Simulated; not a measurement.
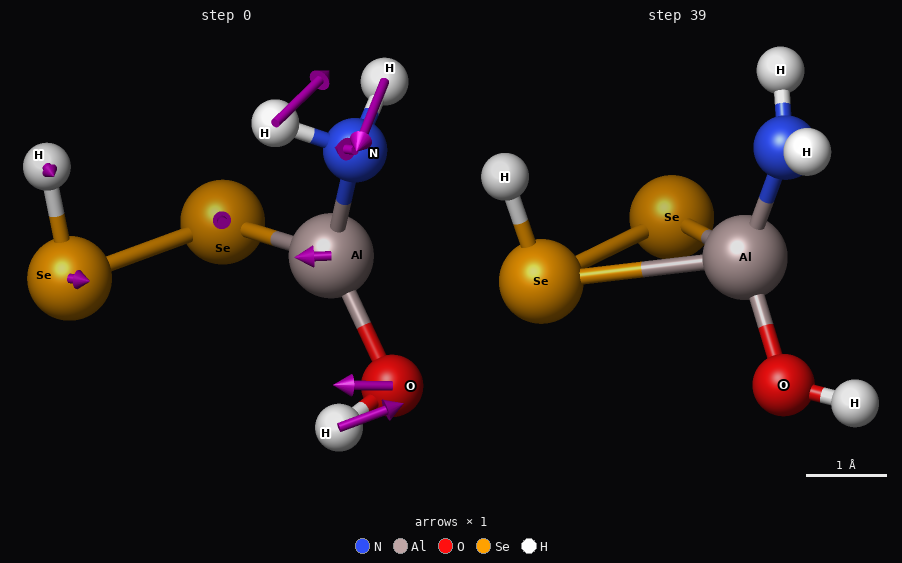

The structure of AlNH$_{4}$Se$_{2}$O before (left) and after (right) a relaxation, at one scale. The purple arrows give the displacements, at their true length.

Style: ball-and-stick. Shown from a free direction.

The run was meant to prepare an end point of a later path (inversion) calculation, from a guessed geometry; whether the relaxed structure still is that end point isn't judged here.

Method: RKS PBE0/def2-SVP. (no spin polarisation; force threshold 0.015 eV/Å; at most 40 steps)

What changed between the two?

Answer. The relaxation stopped without meeting its thresholds, so the last structure isn't shown to be converged. It used up its limit of 40 steps. The atom that moves furthest after the best rigid fit is an H atom (1.50 Å). By element the largest moves are H 1.50 Å, O 0.77 Å, Al 0.47 Å, N 0.41 Å, Se 0.30 Å. Some distances before and after: Al–Se 3.368 → 2.637 Å, Al–N 1.908 → 1.774 Å, Al–O 1.813 → 1.711 Å, H–N 1.099 → 1.013 Å. Among the angles between lasting bonds that change: Al–Se–Se 92.3° → 67.4°, Al–N–H 106.4° → 125.1°, Al–N–H 105.5° → 124.1°. Among other motions, groups turn about Al–O by about 140°. Over 30 accepted moves (39 points after the start) the energy falls by 27.9 kcal/mol. The largest force component goes from 2.7 to 0.025 eV/Å. The line search rejected the trial steps at points 6, 10, 13, 17, 25, 27, 32, 34 and more of the run, counted from 0. The run took 2.1 min on 2 threads of AMD EPYC 9R14 (Zen 4) (shared host), peak memory 0.4 GiB.
